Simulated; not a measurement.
# K2Ti2Cl2O (element-swapped structure): how the settings move a relaxation

Question: which choices in the input matter for K2Ti2Cl2O (element-swapped structure)?

Computed with an electronic-structure code (reference: DFT PBE, plane waves, PAW, scalar-relativistic, no spin polarisation, unless a step's input says otherwise).

1 further run of the same task is left out (for a known fault of the program).

### 1 The starting structure

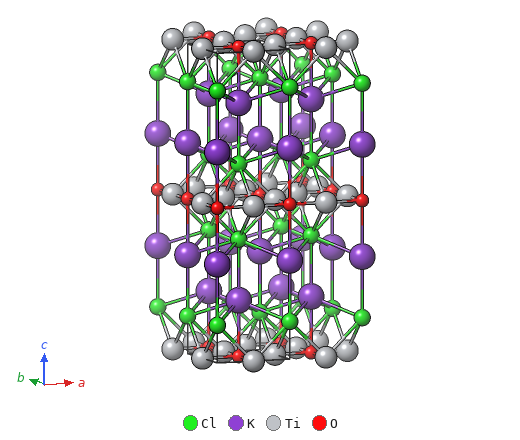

The starting structure, seen slightly off an axis (chlorine green, potassium purple, titanium light grey, oxygen red). 2×2×1 cells are drawn. Atoms on the faces are drawn again on the opposite ones. The cell drawn here is the conventional one.

Structure file:

```
CELL_PARAMETERS angstrom
0.00000 4.37425 0.00000
4.37425 0.00000 0.00000
2.18712 2.18712 -8.72086
ATOMIC_POSITIONS crystal
Cl 0.12149 0.12149 0.75702
Cl 0.87851 0.87851 0.24298
K 0.31880 0.31880 0.36240
K 0.68120 0.68120 0.63760
Ti 0.50000 0.00000 0.00000
Ti 0.00000 0.50000 0.00000
O 0.50000 0.50000 0.00000
```

### 2 The reference run

Input file input.yaml:

```yaml
crystal:
  lattice:
    - [0.0, 4.374249, 0.0]
    - [4.374249, 0.0, 0.0]
    - [2.187124, 2.187124, -8.72086]
  atoms:
    - { symbol: Cl, position: [0.12149, 0.12149, 0.75702] }
    - { symbol: Cl, position: [0.87851, 0.87851, 0.24298] }
    - { symbol: K, position: [0.3188, 0.3188, 0.3624] }
    - { symbol: K, position: [0.6812, 0.6812, 0.6376] }
    - { symbol: Ti, position: [0.5, 0.0, 0.0] }
    - { symbol: Ti, position: [0.0, 0.5, 0.0] }
    - { symbol: O, position: [0.5, 0.5, 0.0] }
  symmetry: { tolerance: 0.0003 }
kpoints:
  mp_grid: { grid: [4, 4, 4], shift: [0, 0, 0] }
magnetization:
  spin_polarized: false
scf:
  occupations: { method: fermi_dirac }
hamiltonian:
  pseudopotentials: { kind: paw }
  xc: pbe
basis:
  ecutwfc: 420
output:
  forces: true
  stress: true
  eigenvalues: true
relax:
  max_steps: 40
  cell: {}
```

The run is started by

```
> dft run input.yaml --threads 1 --pin off --max-ram 2560MiB --backend cpu --events-out ev --progress --plain --runs-dir out
```

Standard output, cut to the lines that bear on the results:

```text
Warning: RAYON_NUM_THREADS=1 ignored (pool sized by the plan → 1); use --threads N
[...]
Pseudopotentials: kind: paw
Pseudopotential: Cl, paw, valence charge 7, recommended cutoff 420 eV (normal), Cl.paw
Pseudopotential: K, paw, valence charge 9, recommended cutoff 420 eV (normal), K.paw
Pseudopotential: Ti, paw, valence charge 12, recommended cutoff 420 eV (normal), Ti.paw
Pseudopotential: O, paw, valence charge 6, recommended cutoff 420 eV (normal), O.paw
Functional definition: PBE
[...]
Crystal: 7 atoms, lattice volume = 166.865 Å³
Basis set: ecut = 420 eV, 3301 PW (Γ), exchange–correlation on 60×60×128 points (8 copies of the dense FFT grid, shifted against one another)
Bands: 38, of which v1, the nominal top of the filled ones, is band 31 counted from 1 (30 counted from 0)
Symmetry: 16 space group operations
Space group: I4/mmm (ITA 139), of the structure as read, at distance tolerance 1.7e-3 Å
k-points: 13 of 64
[...]
SCF iter   1: F=—  HF=-10805.419054 eV  |F-HF|=—  |Δ(HF+E_count)|=         —  Δρ=7.20e-3  dr2=2.80e-1  ethr=1.77e-3  ⟨swp⟩=6.1  Hψ=2097  notcnv=0
[...]
relax step   1: F+E_penalty+E_count = -10805.39132535 eV  Δ(F+E_penalty+E_count) = +0.000e0 eV  max|allowed force component| = 3.739e-1 eV/Å  Δτ_max = 0.0000 Å  P = -4.181 GPa  Ω = 166.865 Å³  (9 SCF iters, dr2 threshold 1.00e-7 eV, accepted)
[...]
  atom   2  Cl    -0.00000000    -0.00000000    -0.00398223
  atom   3  K     -0.00000000    -0.00000000    -0.00421561
  atom   4  K      0.00000000     0.00000000     0.00421561
  atom   5  Ti     0.00000000     0.00000000     0.00000000
  atom   6  Ti    -0.00000000    -0.00000000     0.00000000
  atom   7  O     -0.00000000     0.00000000     0.00000000
[...]
--- Stress (GPa, compression-positive) ---
        0.009475       0.000000       0.000000
        0.000000       0.009475       0.000000
        0.000000       0.000000       0.036153
  P = ⅓ Tr σ = 0.0184 GPa (0.184 kbar)
--- Band table (eV; the first three rows and the last of 13) ---
[...]
--- Relaxed structure (16 steps of the walk, 15 accepted, 3 SCFs on fresh bases) ---
  F+E_penalty+E_count = -10807.01624192 eV   max|allowed force component| = 4.216e-3 eV/Å   (the final SCF, on the basis selected at the relaxed cell)
  cell:  # Å, volume = 181.7470 Å³
    - [-1.618509984575419e-15, 4.0965897457187195, -1.174365185205263e-7]
    - [4.0965897457187195, -1.6185099853559186e-15, -1.1743651854775283e-7]
    - [2.048294562401207, 2.048294562401207, -10.829848413297976]
  atoms:
    - { symbol: Cl, position: [0.07439828950129124, 0.07439828950129124, 0.8512034209974173] }
    - { symbol: Cl, position: [0.9256017104987084, 0.9256017104987084, 0.1487965790025828] }
    - { symbol: K, position: [0.33695839129411215, 0.33695839129411215, 0.32608321741177554] }
    - { symbol: K, position: [0.6630416087058879, 0.6630416087058879, 0.6739167825882244] }
    - { symbol: Ti, position: [0.5, 8.524882033940876e-20, -1.7049846785943006e-19] }
    - { symbol: Ti, position: [8.524882033940876e-20, 0.5, -1.7049846785943006e-19] }
    - { symbol: O, position: [0.5, 0.5, -1.7050012222065517e-19] }
```

Wall time 60 s (1 thread of an x86-64 CPU, shared host); peak memory 0.56 GiB.

### 3 Variant: dispersion d4, accuracy medium

input.yaml, as its differences from that of step 2:

```diff
@@ -23,2 +23,3 @@
   xc: pbe
+  dispersion: d4
 basis:
@@ -32 +33,2 @@
   cell: {}
+accuracy: medium
```

The run is started by

```
> dft run input.yaml --threads 1 --pin off --max-ram 2560MiB --backend cpu --events-out ev --progress --plain --runs-dir out
```

Standard output, cut to the lines that bear on the results:

```text
Warning: RAYON_NUM_THREADS=1 ignored (pool sized by the plan → 1); use --threads N
[...]
Pseudopotentials: kind: paw
Pseudopotential: Cl, paw, valence charge 7, recommended cutoff 420 eV (normal), Cl.paw
Pseudopotential: K, paw, valence charge 9, recommended cutoff 420 eV (normal), K.paw
Pseudopotential: Ti, paw, valence charge 12, recommended cutoff 420 eV (normal), Ti.paw
Pseudopotential: O, paw, valence charge 6, recommended cutoff 420 eV (normal), O.paw
Functional definition: PBE
[...]
Crystal: 7 atoms, lattice volume = 166.865 Å³
Basis set: ecut = 420 eV, 3301 PW (Γ), exchange–correlation on 60×60×128 points (8 copies of the dense FFT grid, shifted against one another)
Bands: 38, of which v1, the nominal top of the filled ones, is band 31 counted from 1 (30 counted from 0)
Symmetry: 16 space group operations
Space group: I4/mmm (ITA 139), of the structure as read, at distance tolerance 1.7e-3 Å
[...]
--- Relaxed structure (13 steps of the walk, 12 accepted, 3 SCFs on fresh bases) ---
  F+E_penalty+E_count = -10808.05291729 eV   max|allowed force component| = 1.079e-3 eV/Å   (the final SCF, on the basis selected at the relaxed cell)
  cell:  # Å, volume = 176.5741 Å³
    - [-1.6034318446660706e-15, 4.073181288998436, -1.1676547068754332e-7]
    - [4.073181288998436, -1.6034318453449126e-15, -1.1676547071122367e-7]
    - [2.0365903394007017, 2.0365903394007017, -10.64288586241009]
  atoms:
    - { symbol: Cl, position: [0.07540841768745593, 0.07540841768745593, 0.8491831646250885] }
    - { symbol: Cl, position: [0.9245915823125441, 0.9245915823125441, 0.15081683537491178] }
    - { symbol: K, position: [0.33710243719078337, 0.33710243719078337, 0.3257951256184327] }
    - { symbol: K, position: [0.6628975628092164, 0.6628975628092164, 0.6742048743815674] }
    - { symbol: Ti, position: [0.5, -2.24669285404609e-19, 4.493377436286055e-19] }
    - { symbol: Ti, position: [-2.24669285404609e-19, 0.5, 4.493377436286055e-19] }
    - { symbol: O, position: [0.5000000000000001, 0.5000000000000001, 4.493410523510557e-19] }
```

It took 52 s on 1 thread of an x86-64 CPU, shared host; peak memory 0.54 GiB.

The energy moves by -148.1 meV/atom, nearly all of it the dispersion term itself (-149.7 meV/atom); that offset belongs to the model and is no gain or loss of stability; the final volume goes from 181.75 to 176.57 Å³.

### 4 Changing settings: mp_grid.grid [3, 3, 3], xc_grid 2

input.yaml, as its differences from that of step 2:

```diff
@@ -15,3 +15,3 @@
 kpoints:
-  mp_grid: { grid: [4, 4, 4], shift: [0, 0, 0] }
+  mp_grid: { grid: [3, 3, 3], shift: [0, 0, 0] }
 magnetization:
@@ -25,2 +25,3 @@
   ecutwfc: 420
+  xc_grid: 2
 output:
```

The run is started by

```
> dft run input.yaml --threads 1 --pin off --max-ram 2560MiB --backend cpu --events-out ev --progress --plain --runs-dir out
```

Standard output, cut to the lines that bear on the results:

```text
Warning: RAYON_NUM_THREADS=1 ignored (pool sized by the plan → 1); use --threads N
[...]
Pseudopotentials: kind: paw
Pseudopotential: Cl, paw, valence charge 7, recommended cutoff 420 eV (normal), Cl.paw
Pseudopotential: K, paw, valence charge 9, recommended cutoff 420 eV (normal), K.paw
Pseudopotential: Ti, paw, valence charge 12, recommended cutoff 420 eV (normal), Ti.paw
Pseudopotential: O, paw, valence charge 6, recommended cutoff 420 eV (normal), O.paw
Functional definition: PBE
[...]
Crystal: 7 atoms, lattice volume = 166.865 Å³
Basis set: ecut = 420 eV, 3301 PW (Γ), exchange–correlation on 60×60×128 points (8 copies of the dense FFT grid, shifted against one another)
Bands: 38, of which v1, the nominal top of the filled ones, is band 31 counted from 1 (30 counted from 0)
Symmetry: 16 space group operations
Space group: I4/mmm (ITA 139), of the structure as read, at distance tolerance 1.7e-3 Å
[...]
  F+E_penalty+E_count = -10807.05467289 eV   max|allowed force component| = 3.093e-3 eV/Å   (the final SCF, on the basis selected at the relaxed cell)
  cell:  # Å, volume = 183.3756 Å³
    - [-1.610769116894629e-15, 4.0845722310746595, -1.1709201365981134e-7]
    - [4.0845722310746595, -1.6107691177411178e-15, -1.1709201368933979e-7]
    - [2.042285800451326, 2.042285800451326, -10.99128379642756]
  atoms:
    - { symbol: Cl, position: [0.07398595769473176, 0.07398595769473182, 0.8520280846105363] }
    - { symbol: Cl, position: [0.9260140423052678, 0.926014042305268, 0.14797191538946383] }
    - { symbol: K, position: [0.33487412084667967, 0.33487412084667967, 0.3302517583066404] }
    - { symbol: K, position: [0.66512587915332, 0.6651258791533201, 0.6697482416933593] }
    - { symbol: Ti, position: [0.49999999999999994, 2.486434610982334e-19, -4.972877493770794e-19] }
    - { symbol: Ti, position: [2.486434610982334e-19, 0.5, -4.972885765576919e-19] }
    - { symbol: O, position: [0.4999999999999998, 0.4999999999999999, -4.973009842668802e-19] }
```

Run time: 38 s. Hardware: 1 thread of an x86-64 CPU, shared host; peak memory 0.53 GiB.

Changing the k-point mesh moves the energy by -5.5 meV/atom, and the final volume goes from 181.75 to 183.38 Å³. Sampling errors of the energy have no fixed sign. Cost: 181 SCF cycles against 164, 38 s against 60 s. These settings are too coarse to quote as the system's properties.

### 5 Changing settings: mp_grid.shift [0.5, 0.5, 0.5], hubbard.sites [{species: Ti, l: d, u_eff: 6.0}], hubbard.double_counting amf, ecutwfc 550 eV

input.yaml, as its differences from that of step 2:

```diff
@@ -15,3 +15,3 @@
 kpoints:
-  mp_grid: { grid: [4, 4, 4], shift: [0, 0, 0] }
+  mp_grid: { grid: [4, 4, 4], shift: [0.5, 0.5, 0.5] }
 magnetization:
@@ -23,4 +23,5 @@
   xc: pbe
+  hubbard: { sites: [{ species: Ti, l: d, u_eff: 6.0 }], double_counting: amf }
 basis:
-  ecutwfc: 420
+  ecutwfc: "550 eV"
 output:
@@ -29,2 +30,6 @@
   eigenvalues: true
+  write_density: true
+  write_potential: true
+  elf: true
+  volumetric_format: npy
 relax:
```

The run is started by

```
> dft run input.yaml --threads 1 --pin off --max-ram 2560MiB --backend cpu --events-out ev --progress --plain --runs-dir out
```

Standard output, cut to the lines that bear on the results:

```text
Warning: crystal.symmetry: narrowed to the stabiliser of the k-point mesh — unitary ops 16 → 8; excluded 8 operations that carry a point of the 4×4×4 mesh (shift [0.5, 0.5, 0.5]) off the mesh (the run samples exactly the mesh kpoints.mp_grid names, as under crystal.symmetry.detect: false, [...]
Warning: RAYON_NUM_THREADS=1 ignored (pool sized by the plan → 1); use --threads N
Cl: projections on atomic orbitals take those of the free atom [Ne] 3s2 3p5, of charge +0.00 (hamiltonian.pseudopotentials.projection_atoms); the dataset's partial waves leave at most 2.1e-7 of an orbital's norm unspanned inside its sphere
K: projections on atomic orbitals take those of the free atom [Ne] 3s2 3p6 4s1, of charge +0.00 (hamiltonian.pseudopotentials.projection_atoms); the dataset's partial waves leave at most 2.3e-7 of an orbital's norm unspanned inside its sphere
[...]
  P = ⅓ Tr σ = -0.0045 GPa (-0.045 kbar)
--- Band table (eV; the first three rows and the last of 15) ---
[...]
Occupation matrices written to <dir>
--- Relaxed structure (11 steps of the walk, 10 accepted, 2 SCFs on fresh bases) ---
  F+E_penalty+E_count = -10811.63964868 eV   max|allowed force component| = 5.782e-3 eV/Å   (the final SCF, on the basis selected at the relaxed cell)
  cell:  # Å, volume = 190.8260 Å³
    - [-1.2968371302677385e-6, 4.244258350426615, -1.2166968209394184e-7]
    - [4.244258350426615, -1.2968371302677385e-6, -1.2166968224017883e-7]
    - [2.1221282231159155, 2.1221282231159155, -10.593362283975305]
  atoms:
    - { symbol: Cl, position: [0.07811831374142264, 0.0781183137414227, 0.8437633725171548] }
    - { symbol: Cl, position: [0.9218816862585775, 0.9218816862585772, 0.15623662748284517] }
    - { symbol: K, position: [0.3389631463490872, 0.3389631463490871, 0.3220737073018259] }
    - { symbol: K, position: [0.6610368536509132, 0.6610368536509135, 0.6779262926981742] }
    - { symbol: Ti, position: [0.5000000000000001, 1.1188155452177859e-19, -2.2377965265580824e-19] }
    - { symbol: Ti, position: [1.118918942794355e-19, 0.5, -2.2378130701703334e-19] }
    - { symbol: O, position: [0.5000000000000001, 0.5000000000000001, -2.237854429200961e-19] }
```

Wall time 98 s (1 thread of an x86-64 CPU, shared host); peak memory 0.76 GiB.

Changing the k-point mesh, Hubbard U and cutoff moves the energy by -660.5 meV/atom, and the final volume goes from 181.75 to 190.83 Å³. The U term adds an energy of its own, so the shift says nothing about which run is better.

### 6 Comparison

| run | ending | energy change | pressure (GPa) | gap (eV) | force (eV/Å) | cycles | time |
| --- | --- | --- | --- | --- | --- | --- | --- |
| reference | converged | 0 | 0.0 | 0.00 | 0.00 | 164 | 60 s |
| 1: dispersion d4, accuracy medium | converged | -148.1 meV/atom (offset of the dispersion model) | 0.0 | 0.00 | 0.00 | 137 | 52 s |
| 2: mp_grid.grid [3, 3, 3], xc_grid 2 | converged | -5.5 meV/atom | 0.0 | 0.00 | 0.00 | 181 | 38 s |
| 3: mp_grid.shift [0.5, 0.5, 0.5], hubbard.sites [{species: Ti, l: d, u_eff: 6.0}], hubbard.double_counting amf, ecutwfc 550 eV | converged | -660.5 meV/atom (U changed: no physical gain or loss) | 0.0 | 0.00 | 0.01 | 138 | 98 s |

Times don't compare one to one where runs were asked for different outputs or read a saved state (see the inputs); cycles may leave out searches for a lower state.

«mp_grid.grid [3, 3, 3], xc_grid 2» moves the energy by -5.5 meV/atom. A changed U is a change of model: its shifts are not errors of convergence. The reference has no spin polarisation; with Ti present, a magnetic state may lie lower.

Caveats on the reference run: its mesh is coarse for a cell with so small a gap or none.
